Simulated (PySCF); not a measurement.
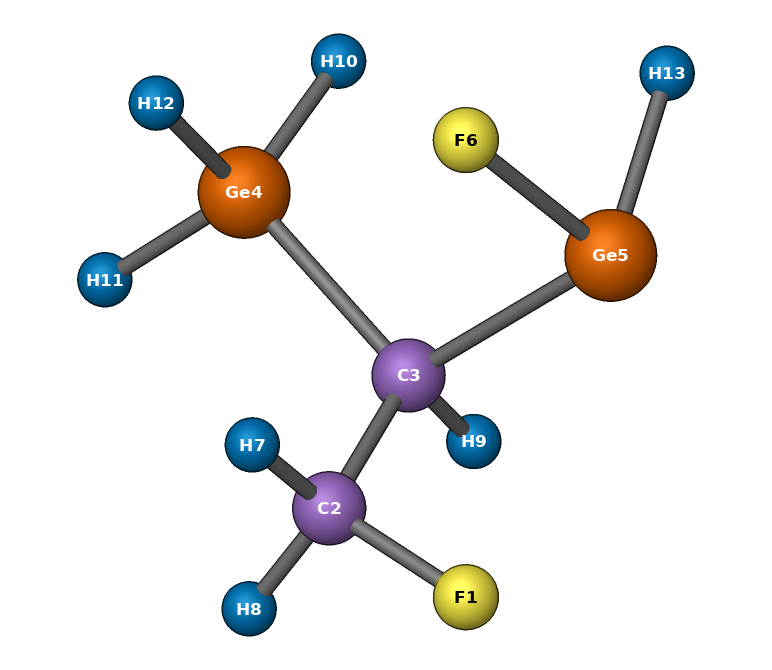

The questions are on Mulliken spin populations. Charge 0, doublet. Computed geometry: GFN2-xTB optimisation. No frequency run is at hand to confirm it as a minimum. Level of theory: UKS B3LYP, def2-TZVP-core on Ge, pcH-1 on C F H, non-relativistic (PySCF 2.14.0).

List the Mulliken spin populations.

```tsv
atom	value (e)
F1	0.01
C2	−0.01
C3	0.15
Ge4	0.01
Ge5	0.62
F6	0.05
H7	0.00
H8	0.01
H9	−0.01
H10	0.00
H11	0.02
H12	0.00
H13	0.15
```

Mulliken values depend strongly on the basis set. The geometry is semi-empirical. Around Ge such bond lengths and angles can be off by a tenth of an ångström or more and by several degrees, and values that hang on the shape move with them.

The PySCF run behind this (13 atoms in its input) took 4.1 min (wall time) on one thread of AMD EPYC 7B13, with a peak memory of 1.4 GiB. The host was shared with other jobs, which can slow a run.
